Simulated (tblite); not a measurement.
## Geometry relaxation of C4H12ClFSi2

C4H12ClFSi2, computed with GFN2-xTB geometry optimisation, gas phase (tblite 0.8.0).

It belongs to a series of runs on one base structure; here: H on C replaced by CH2F.

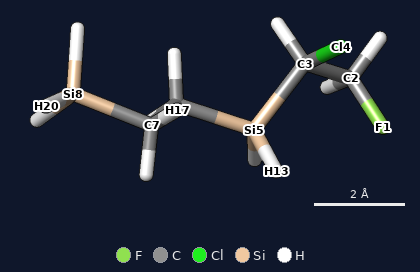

**Figure 1.** The starting structure (stick view, seen at a tilt; atoms are numbered from 1 in the order of the input). Bond lengths as drawn: C–C 1.50 to 1.52 Å, C–Cl 1.78 Å, C–F 1.38 Å, C–H 1.10 to 1.13 Å, C–Si 1.86 to 1.89 Å and H–Si 1.45 to 1.48 Å.

## Results in brief

| quantity | value |
| --- | --- |
| outcome | converged |
| total energy | −745.9529 eV |
| hardware | 1 CPU thread, shared host |
| wall time | 1.8 s |
| peak memory | 0.18 GiB |

## Input file
```
{"job": {"kind": "relax", "xc": "GFN2-xTB", "basis": "xTB"}, "charge": 0, "multiplicity": 1}
F     -3.808400    -0.960300    -0.248900
C     -3.370400     0.183900     0.386200
C     -2.054800     0.618300    -0.227900
Cl    -2.286500     0.990400    -1.951600
Si    -0.842700    -0.771500     0.078700
C      0.845000    -0.064600     0.398300
C      1.873300    -0.449200    -0.630300
Si     3.481500     0.380900    -0.069500
H     -3.208200    -0.019300     1.487600
H     -4.104700     1.018800     0.301700
H     -1.671700     1.536200     0.287200
H     -1.264700    -1.485900     1.279500
H     -0.873200    -1.702000    -1.037600
H      1.190100    -0.471400     1.374500
H      0.782200     1.048300     0.476500
H      2.062700    -1.542200    -0.566000
H      1.629400    -0.122800    -1.650500
H      3.188000     1.814000     0.126900
H      3.895000    -0.186400     1.234300
H      4.533100     0.195800    -1.052100
```

The first line tells a small driver script what to run in tblite; the rest is the geometry in Å.

Command:
```bash
OMP_NUM_THREADS=1 python <driver script> task.json out
```

## Output
```
step      E/eV     max force
  0    -745.43444    1.325
  1    -745.56529    0.745
  2    -745.64682    0.533
  3    -745.68532    0.502
  4    -745.71189    0.317
  5    -745.72320    0.243
  6    -745.73366    0.252
  7    -745.74276    0.294
  8    -745.75258    0.265
  9    -745.76235    0.216
 10    -745.77253    0.226
 11    -745.78265    0.308
 12    -745.79173    0.251
 13    -745.79805    0.188
 14    -745.80273    0.148
 15    -745.80769    0.243
 16    -745.81326    0.290
 17    -745.81861    0.221
 18    -745.82263    0.125
 19    -745.82532    0.126
 20    -745.82757    0.120
 21    -745.82991    0.128
 22    -745.83208    0.148
 23    -745.83386    0.116
 24    -745.83529    0.109
 25    -745.83652    0.079
 26    -745.83773    0.118
 27    -745.83887    0.115
 28    -745.83977    0.086
 29    -745.84050    0.068
 30    -745.84123    0.061
 31    -745.84213    0.102
 32    -745.84320    0.105
 33    -745.84428    0.082
 34    -745.84523    0.065
 35    -745.84613    0.066
 36    -745.84707    0.079
 37    -745.84800    0.085
 38    -745.84886    0.056
 39    -745.84974    0.069
 40    -745.85082    0.094
 41    -745.85219    0.144
 42    -745.85359    0.135
 43    -745.85463    0.070
 44    -745.85543    0.056
 45    -745.85628    0.093
 46    -745.85726    0.111
 47    -745.85816    0.079
 48    -745.85872    0.066
 49    -745.85904    0.059
 50    -745.85940    0.065
 51    -745.85998    0.053
 52    -745.86046    0.051
 53    -745.86103    0.062
 54    -745.86164    0.055
 55    -745.86246    0.062
 56    -745.86353    0.084
 57    -745.86486    0.086
 58    -745.86641    0.085
 59    -745.86803    0.103
 60    -745.86949    0.101
 61    -745.87072    0.084
 62    -745.87190    0.076
 63    -745.87321    0.093
 64    -745.87452    0.081
 65    -745.87550    0.074
 66    -745.87562    0.110
 67    -745.87654    0.062
 68    -745.87694    0.048
 69    -745.87776    0.064
 70    -745.87837    0.067
 71    -745.87897    0.056
 72    -745.87945    0.049
 73    -745.87999    0.048
 74    -745.88063    0.052
 75    -745.88137    0.059
 76    -745.88209    0.061
 77    -745.88283    0.068
 78    -745.88373    0.079
 79    -745.88487    0.085
 80    -745.88598    0.092
 81    -745.88678    0.076
 82    -745.88736    0.060
 83    -745.88797    0.062
 84    -745.88868    0.068
 85    -745.88966    0.067
 86    -745.89079    0.054
 87    -745.89120    0.062
 88    -745.89157    0.044
 89    -745.89194    0.044
 90    -745.89225    0.049
 91    -745.89249    0.040
 92    -745.89269    0.033
 93    -745.89288    0.030
 94    -745.89303    0.023
 95    -745.89311    0.024
 96    -745.89318    0.018
 97    -745.89326    0.020
 98    -745.89335    0.021
 99    -745.89345    0.020
100    -745.89352    0.019
101    -745.89358    0.017
102    -745.89365    0.021
103    -745.89374    0.022
104    -745.89381    0.016
105    -745.89387    0.014
106    -745.89392    0.017
107    -745.89397    0.023
108    -745.89405    0.024
109    -745.89416    0.023
110    -745.89430    0.026
111    -745.89446    0.021
112    -745.89461    0.025
113    -745.89477    0.024
114    -745.89493    0.029
115    -745.89513    0.038
116    -745.89539    0.045
117    -745.89573    0.050
118    -745.89608    0.045
119    -745.89642    0.051
120    -745.89682    0.070
121    -745.89744    0.095
122    -745.89809    0.107
123    -745.89890    0.077
124    -745.89933    0.043
125    -745.89963    0.036
126    -745.89982    0.034
127    -745.90029    0.037
128    -745.90062    0.048
129    -745.90093    0.052
130    -745.90140    0.041
131    -745.90192    0.045
132    -745.90246    0.044
133    -745.90298    0.042
134    -745.90339    0.061
135    -745.90372    0.039
136    -745.90401    0.059
137    -745.90431    0.058
138    -745.90471    0.063
139    -745.90534    0.052
140    -745.90600    0.059
141    -745.90684    0.055
142    -745.90779    0.056
143    -745.90862    0.090
144    -745.90893    0.085
145    -745.91003    0.055
146    -745.91068    0.056
147    -745.91191    0.060
148    -745.91275    0.075
149    -745.91371    0.099
150    -745.91474    0.086
151    -745.91636    0.088
152    -745.91774    0.095
153    -745.91914    0.087
154    -745.92013    0.099
155    -745.92121    0.069
156    -745.92210    0.061
157    -745.92313    0.068
158    -745.92449    0.083
159    -745.92601    0.077
160    -745.92695    0.067
161    -745.92767    0.064
162    -745.92839    0.061
163    -745.92926    0.057
164    -745.93034    0.064
165    -745.93114    0.057
166    -745.93206    0.053
167    -745.93273    0.052
168    -745.93330    0.052
169    -745.93393    0.052
170    -745.93461    0.061
171    -745.93543    0.050
172    -745.93585    0.040
173    -745.93629    0.037
174    -745.93670    0.044
175    -745.93726    0.062
176    -745.93799    0.070
177    -745.93894    0.099
178    -745.93998    0.084
179    -745.94114    0.108
180    -745.94227    0.097
181    -745.94371    0.096
182    -745.94507    0.099
183    -745.94671    0.081
184    -745.94799    0.073
185    -745.94890    0.101
186    -745.94932    0.065
187    -745.94993    0.060
188    -745.95037    0.065
189    -745.95088    0.049
190    -745.95141    0.046
191    -745.95183    0.038
192    -745.95215    0.021
193    -745.95234    0.020
194    -745.95242    0.016
195    -745.95248    0.017
196    -745.95253    0.017
197    -745.95260    0.016
198    -745.95267    0.017
199    -745.95274    0.015
200    -745.95279    0.015
201    -745.95283    0.015
202    -745.95287    0.014
203    -745.95290    0.013
204    -745.95293    0.010
```

## Trajectory as extended XYZ (Å, eV, eV/Å), 5 of the 205 frames kept, from step=0 to step=204
```
20
Properties=species:S:1:pos:R:3:forces:R:3 step=0 energy=-745.43444
F    -3.8084   -0.9603   -0.2489   -0.0320   0.6340   0.5980
C    -3.3704    0.1839    0.3862   -0.0690   0.7970   0.5230
C    -2.0548    0.6183   -0.2279   -0.0870   0.7770   0.7210
Cl   -2.2865    0.9904   -1.9516    0.0620   0.1160  -0.0010
Si   -0.8427   -0.7715    0.0787    0.0670  -1.2830  -0.3250
C     0.8450   -0.0646    0.3983    0.1260   0.6190   0.8290
C     1.8733   -0.4492   -0.6303    1.1540  -0.2770  -0.0120
Si    3.4815    0.3809   -0.0695    0.2990   0.3080   0.2950
H    -3.2082   -0.0193    1.4876   -0.2870  -0.0790  -1.0610
H    -4.1047    1.0188    0.3017   -0.0710  -0.8250  -0.1670
H    -1.6717    1.5362    0.2872   -0.6180  -0.4400  -0.4860
H    -1.2647   -1.4859    1.2795   -0.1260  -0.1050   0.1860
H    -0.8732   -1.7020   -1.0376   -0.0260  -0.0690  -0.1680
H     1.1901   -0.4714    1.3745   -0.1360   0.5260  -0.4610
H     0.7822    1.0483    0.4765    0.1770  -0.7370   0.0950
H     2.0627   -1.5422   -0.5660   -0.4780   0.5650  -0.5140
H     1.6294   -0.1228   -1.6505   -0.1850  -0.4540   0.3710
H     3.1880    1.8140    0.1269    0.1230  -0.1440  -0.0500
H     3.8950   -0.1864    1.2343   -0.0690   0.0850  -0.2490
H     4.5331    0.1958   -1.0521    0.1760  -0.0130  -0.1240
20
Properties=species:S:1:pos:R:3:forces:R:3 step=51 energy=-745.85998
F    -3.7425   -1.1032   -0.0383    0.0030   0.0200  -0.0180
C    -3.4959    0.1992    0.3267   -0.0410  -0.0100   0.0050
C    -2.0938    0.6109   -0.0531   -0.0300  -0.0120   0.0420
Cl   -2.0372    1.1651   -1.7570   -0.0070   0.0220  -0.0190
Si   -0.8368   -0.8417    0.1100   -0.0100   0.0050   0.0100
C     0.8530   -0.0430    0.4867    0.0130  -0.0110  -0.0180
C     1.9198   -0.4125   -0.5459    0.0260   0.0010  -0.0060
Si    3.6081    0.3680   -0.1486    0.0140   0.0110   0.0010
H    -3.6058    0.2391    1.4171   -0.0100  -0.0200  -0.0400
H    -4.2705    0.8100   -0.1503    0.0270  -0.0020   0.0080
H    -1.8210    1.4840    0.5386   -0.0100   0.0040   0.0130
H    -1.2758   -1.7055    1.2104    0.0100   0.0180   0.0190
H    -0.8575   -1.5646   -1.1595   -0.0060  -0.0020   0.0200
H     1.1978   -0.3572    1.4729   -0.0080   0.0080   0.0030
H     0.7616    1.0445    0.5235    0.0140  -0.0070   0.0020
H     2.0102   -1.4991   -0.5866    0.0110  -0.0040  -0.0170
H     1.5849   -0.0941   -1.5340    0.0090  -0.0120  -0.0050
H     3.4523    1.8230   -0.0590    0.0080  -0.0170   0.0030
H     4.0706   -0.1515    1.1425    0.0040   0.0160  -0.0190
H     4.5733    0.0391   -1.1993   -0.0170  -0.0070   0.0170
20
Properties=species:S:1:pos:R:3:forces:R:3 step=102 energy=-745.89365
F    -3.6325   -1.0927   -0.5277   -0.0090   0.0080  -0.0050
C    -3.5502    0.0987    0.1507    0.0020   0.0050   0.0020
C    -2.1365    0.6291    0.1474   -0.0060   0.0120   0.0000
Cl   -1.7942    1.4848   -1.3929   -0.0100   0.0010   0.0000
Si   -0.8213   -0.7676    0.2876    0.0060   0.0080  -0.0060
C     0.8821    0.0631    0.4901    0.0020  -0.0010   0.0050
C     1.9026   -0.4309   -0.5385    0.0010  -0.0050   0.0030
Si    3.6335    0.3051   -0.2580   -0.0110   0.0120   0.0140
H    -3.8616   -0.1130    1.1796    0.0050   0.0010  -0.0050
H    -4.2626    0.7828   -0.3232    0.0010  -0.0130   0.0000
H    -2.0528    1.3879    0.9243    0.0030  -0.0010   0.0090
H    -1.1807   -1.5662    1.4673    0.0030  -0.0050  -0.0040
H    -0.9077   -1.5599   -0.9350    0.0000   0.0030  -0.0010
H     1.2659   -0.1370    1.4921   -0.0010   0.0080  -0.0090
H     0.7974    1.1482    0.4032   -0.0070  -0.0150   0.0060
H     1.9532   -1.5203   -0.4987    0.0050  -0.0070   0.0090
H     1.5498   -0.1787   -1.5395   -0.0060  -0.0070   0.0000
H     3.5529    1.7673   -0.2926    0.0030  -0.0050  -0.0100
H     4.1165   -0.1152    1.0605    0.0050   0.0000  -0.0020
H     4.5410   -0.1749   -1.2998    0.0120   0.0020  -0.0050
20
Properties=species:S:1:pos:R:3:forces:R:3 step=153 energy=-745.91914
F    -3.6427   -0.8474   -0.7834   -0.0360  -0.0260  -0.0170
C    -3.5780    0.1059    0.2027    0.0550  -0.0160  -0.0090
C    -2.1733    0.6382    0.3451    0.0850   0.0160  -0.0030
Cl   -1.8642    1.8994   -0.8942   -0.0470   0.0180   0.0000
Si   -0.8313   -0.7123    0.0510    0.0340   0.0010   0.0060
C     0.8601    0.1149    0.3026   -0.0120   0.0680  -0.0450
C     2.0086   -0.6782   -0.3252   -0.0180   0.0200  -0.0310
Si    3.6413    0.3011   -0.2632   -0.0050  -0.0330  -0.0420
H    -3.8746   -0.3935    1.1302   -0.0360  -0.0020   0.0230
H    -4.3048    0.8802   -0.0649   -0.0020   0.0030   0.0360
H    -2.0850    1.1470    1.3045   -0.0180  -0.0210  -0.0170
H    -1.0461   -1.7925    1.0210   -0.0450  -0.0010   0.0280
H    -1.0140   -1.1892   -1.3155    0.0290   0.0050  -0.0270
H     1.0641    0.2669    1.3650   -0.0020  -0.0350  -0.0160
H     0.8403    1.1123   -0.1451   -0.0030  -0.0400   0.0110
H     2.1029   -1.6444    0.1754   -0.0080   0.0570  -0.0280
H     1.7608   -0.8963   -1.3672    0.0110  -0.0110   0.0680
H     3.3668    1.6514   -0.7596    0.0380   0.0100  -0.0210
H     4.1085    0.3903    1.1208    0.0150  -0.0150   0.0290
H     4.6553   -0.3432   -1.1032   -0.0350   0.0020   0.0520
20
Properties=species:S:1:pos:R:3:forces:R:3 step=204 energy=-745.95293
F    -3.7192   -0.9116   -0.6285    0.0000  -0.0010   0.0010
C    -3.5682   -0.0056    0.3928    0.0000   0.0010  -0.0030
C    -2.2060    0.6428    0.3445    0.0080  -0.0030  -0.0040
Cl   -2.1941    1.9671   -0.8645   -0.0040  -0.0010   0.0090
Si   -0.8314   -0.5946   -0.1814    0.0030   0.0020  -0.0080
C     0.8434    0.2616    0.0689   -0.0020   0.0000   0.0010
C     2.0079   -0.6353   -0.3508   -0.0060   0.0050   0.0050
Si    3.6977    0.2072   -0.1145    0.0020  -0.0040   0.0020
H    -3.6741   -0.5730    1.3237    0.0030   0.0000   0.0010
H    -4.3875    0.7149    0.2981   -0.0010   0.0010  -0.0020
H    -2.0181    1.1227    1.3040   -0.0070   0.0040   0.0000
H    -0.9618   -1.7659    0.6964    0.0010   0.0010   0.0010
H    -1.0626   -0.9430   -1.5805    0.0000  -0.0010   0.0050
H     0.9719    0.5477    1.1153   -0.0010  -0.0020  -0.0020
H     0.8804    1.1879   -0.5074   -0.0030   0.0000  -0.0010
H     1.9696   -1.5619    0.2242   -0.0020  -0.0020  -0.0030
H     1.8764   -0.9239   -1.3947    0.0080   0.0010   0.0050
H     3.7486    1.4254   -0.9250   -0.0030   0.0020   0.0010
H     3.8591    0.5567    1.2999    0.0010  -0.0010  -0.0080
H     4.7631   -0.7086   -0.5234    0.0020  -0.0040   0.0000
```

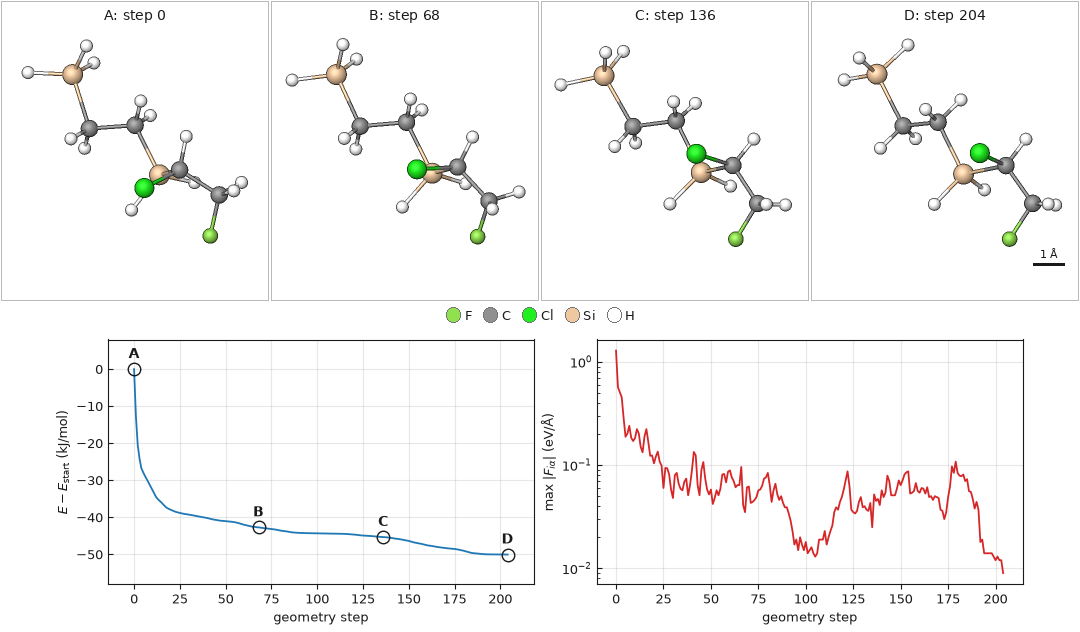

**Figure 2.** Frames of the relaxation (ball-and-stick view, seen at a tilt) above the curves, on which the letters mark them (steps are counted from 0).

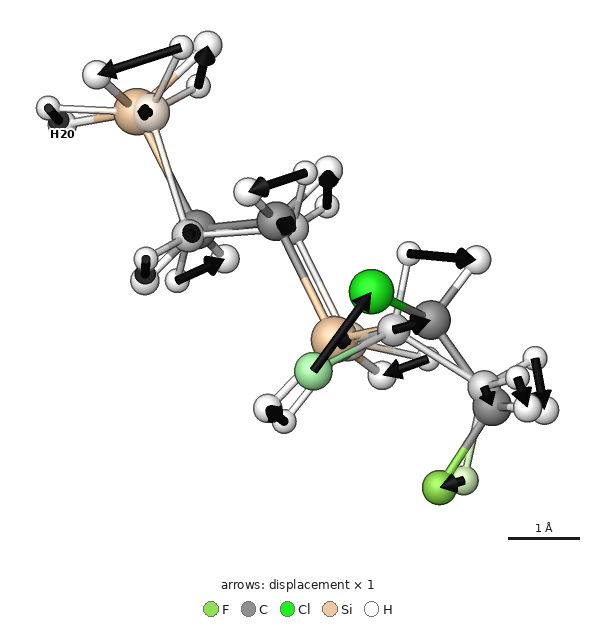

**Figure 3.** Start (faint) and end (solid) with the displacements as black arrows, at true length (ball-and-stick view, seen at a tilt). The two geometries are laid on each other by the best rigid fit. After 204 geometry steps the energy has fallen by 50.0 kJ/mol. Largest force component: 1.3 eV/Å at the start, 0.009 eV/Å at the end. The atom that moves furthest after the best rigid fit is Cl4 (1.40 Å). By element the largest moves are Cl 1.40 Å, H 1.26 Å, C 0.58 Å, F 0.38 Å, Si 0.30 Å. Among the contacts that change: C3–Si5 1.869 → 1.923 Å, Si5–C6 1.857 → 1.898 Å, C2–H9 1.132 → 1.095 Å, C3–H11 1.120 → 1.089 Å. Among the angles that change: C6–C7–Si8 105.4° → 112.5°, Cl4–C3–Si5 113.5° → 106.6°, H16–C7–H17 112.6° → 106.0°. (Atoms are counted from 1 in the order of the input.)

Hardware used: one thread of Arm Neoverse V2. The machine was shared with other jobs.
